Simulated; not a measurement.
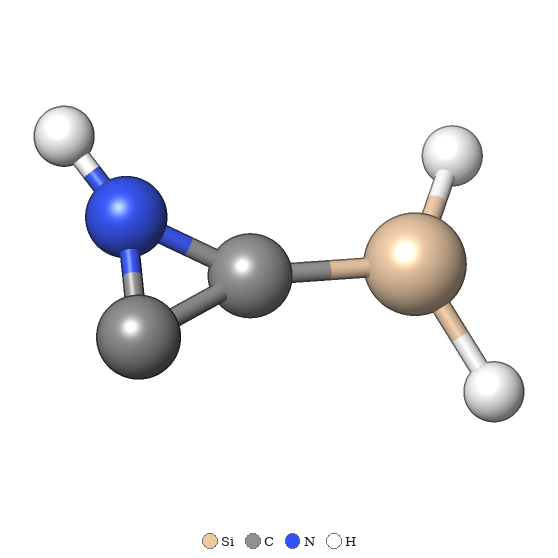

Description:

Formula C₂H₃NSi. This geometry has C1 symmetry.

The parts below concern this one geometry. Atoms keep their numbers from picture to picture. The geometry was computed by an optimisation with PBE0-D4/def2-TZVP. No frequency run is at hand to confirm it as a minimum.

### Electronic properties

No frequency run is at hand to confirm it as a minimum. Method: RKS PBE0-D4/def2-TZVPP.

What does the calculation give?

- HOMO energy (Kohn–Sham orbital): −5.94 eV
- LUMO energy (Kohn–Sham orbital): −1.51 eV
- HOMO–LUMO gap: 4.43 eV
- dispersion correction: −11.6 kJ/mol

### Dipole moment

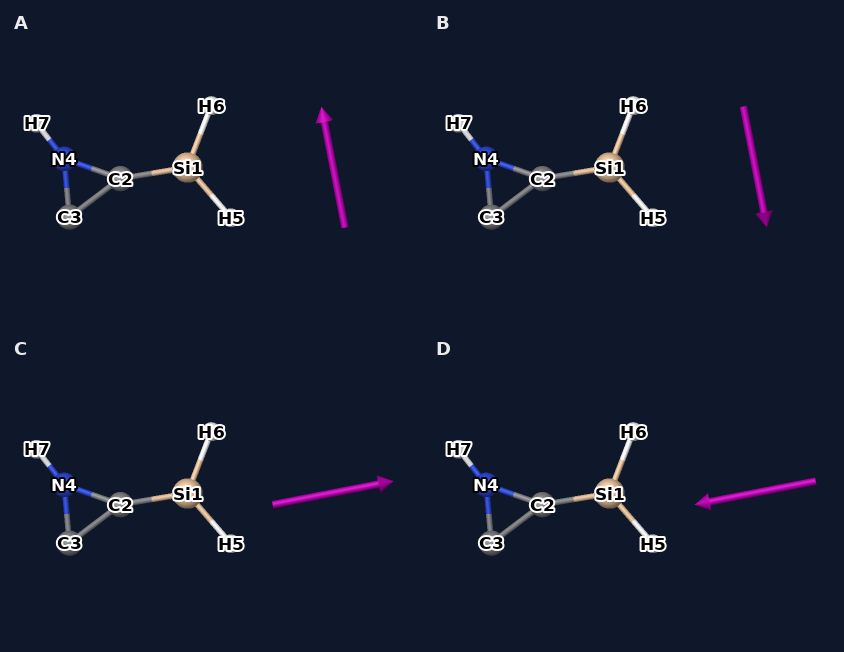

The same molecule four times, each with an arrow. No frequency run is at hand to confirm it as a minimum. Properties computed with RKS PBE0-D4/def2-TZVP.

> Which arrow points along the dipole moment, from the negative to the positive end?

A. The dipole moment is 3.09 D; it points from the side of H5 to the side of H7 (the outermost atoms at the two ends).

### Charges

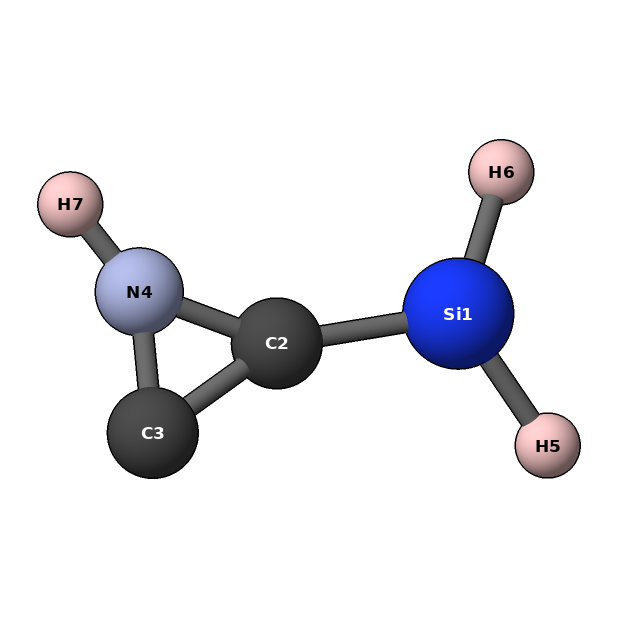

The questions are on Mulliken charges. No frequency run is at hand to confirm it as a minimum. Method: RKS PBE0-D4/def2-TZVP.

> Which atom carries the highest charge (most positive or least negative)?

H7 (0.28 e).

> And the lowest?

N4 (−0.15 e).

List the Mulliken charges.

```json
{"atom": "Si1", "value (e)": "0.03"}
{"atom": "C2", "value (e)": "−0.06"}
{"atom": "C3", "value (e)": "−0.13"}
{"atom": "N4", "value (e)": "−0.15"}
{"atom": "H5", "value (e)": "0.02"}
{"atom": "H6", "value (e)": "0.01"}
{"atom": "H7", "value (e)": "0.28"}
```

Mulliken values depend strongly on the basis set and can even reverse the polarity of a bond.

Wall-clock times with 7 atoms in the input: PBE0-D4/def2-TZVPP, 1.9 s; PBE0-D4/def2-TZVP, 33 s. They ran on 2 threads of Arm Neoverse V2. Launch command: `dft run in.yaml --threads 2 --pin off --events-out ev --progress --plain --max-ram 4352MiB`. Each time covers all that its run computed. The hosts were shared with other jobs. The program was a development build.
